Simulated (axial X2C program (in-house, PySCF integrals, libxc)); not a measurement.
## Relativistic diatomic calculation, with input and output: IV⁻

IV⁻, single determinant with Ω = 7/2 (not the lowest found). The distance is the PBE0 minimum at charge −1. Computed at this level: expectation values, HF and Kohn-Sham, two-component X2C with atomic mean-field Coulomb and Gaunt terms, I dyall-acv3z, V dyall-acv3z (cores contracted) (axial X2C program (in-house, PySCF integrals, libxc)).

Output:
```
two-component X2C + atomic mean field  PBE0
basis functions 265  fitting functions 1371  grid points 5806
iter        total energy     max residual
   1      -8061.292870967     6.77e-05
   2      -8061.292870978     4.48e-05
   3      -8061.292870981     9.52e-06
converged
one-electron -11526.25985765  Coulomb 3466.96213876  exact exchange -56.26370117  xc functional -172.30290781  nuclear repulsion 231.12397711  atomic mean-field constant -4.55252021
```

Expectation values by level of theory:

```
                                             quantity     PBE0      HF    BP86     PBE     LDA
effective field for an electron dipole moment (GV/cm)     1.06  −0.357    1.51    1.42    1.37
           field gradient at the first nucleus (a.u.)     1.30   0.725    1.30    1.36    1.43
          field gradient at the second nucleus (a.u.)  −0.0371  −0.236  0.0541  0.0505  0.0543
                           A∥/gI, first nucleus (MHz)     33.3    1.67    49.1    47.2    50.7
                          A∥/gI, second nucleus (MHz)      175    72.4     210     202     217
```

Each column comes from one determinant with 3 or more unpaired spinors, which can mix states, in a basis with contracted cores. The levels disagree widely: the effective field runs from −0.357 to 1.51 GV/cm, A∥/gI at the first nucleus runs from 1.67 to 50.7 MHz, A∥/gI at the second nucleus runs from 72.4 to 217 MHz and the field gradient at the second nucleus runs from −0.236 to 0.0543 a.u. They may not all have settled in the same state, and these values aren't reliable properties of the molecule.

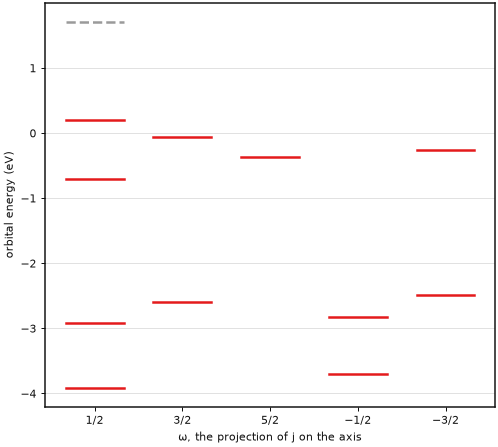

Fig. 1: Orbital energies (PBE0) near the frontier at 2.79 Å, filled (solid) and empty (dashed). The highest filled spinor (1/2; 31 % V d, 30 % V p) lies at 0.20 eV, the lowest empty one (1/2; 93 % V p, 5 % V s) at 1.71 eV. A filled level above zero is held only by the finite basis .

Input file:
```
{"zs": [53, 23], "q": -1, "bas": ["dyall-acv3z", "dyall-acv3z"], "r0": 2.67, "levels": ["PBE0", "HF", "BP86", "PBE", "LDA"], "nst": 3}
```

The line is the task of a batch: nuclear charges, charge, bases, the levels to run, a first guess of the distance and further settings. This report covers the levels named above. The log is that of the reference distance, started from orbitals converged before.

Launched within a batch (the task file carries these settings):
```bash
python <driver script> task.json out
```

Key numbers:

- outcome: converged; the levels of theory disagree widely; a filled level lies above zero
- hardware: 1 thread of Intel Xeon (Granite Rapids), 64 GiB of memory available, shared host
- wall time: 4.9 s
- peak memory: 0.61 GiB

Remarks:

The highest filled level (PBE0, up to 0.20 eV) lies above zero. That is common for anions, where the functional's self-interaction leaves the outer electrons unbound; only the finite basis holds them, so such levels depend on it.
